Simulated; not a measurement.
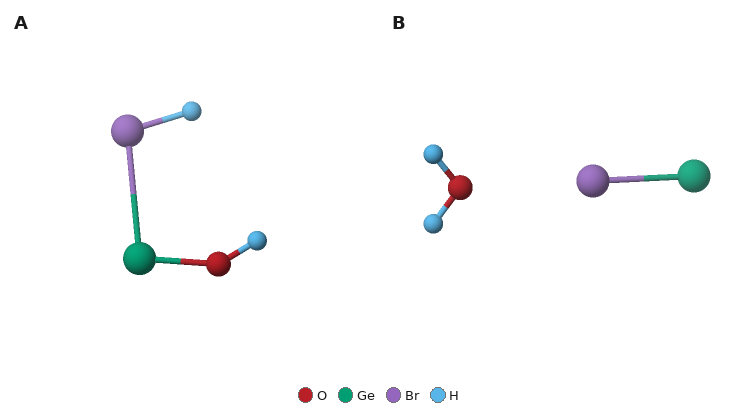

2 stationary structures of one formula. The species has charge +1 and is a spin singlet. Geometries: PBE0-D4/def2-TZVP. Electronic energies: PBE0-D4/def2-TZVPP, without zero-point energy. No frequency run is at hand to confirm each as a minimum.

Which structure is the most stable?

A is lowest (Cs); B lies 4.2 kJ/mol above it.

Cost: of two timed runs behind this (PBE0-D4/def2-TZVPP; inputs of 5 atoms), the shorter took 2.5 s of wall time and the longer 2.9 s, on 2 threads of Arm Neoverse V2. The hosts were shared, and the program was a development build.
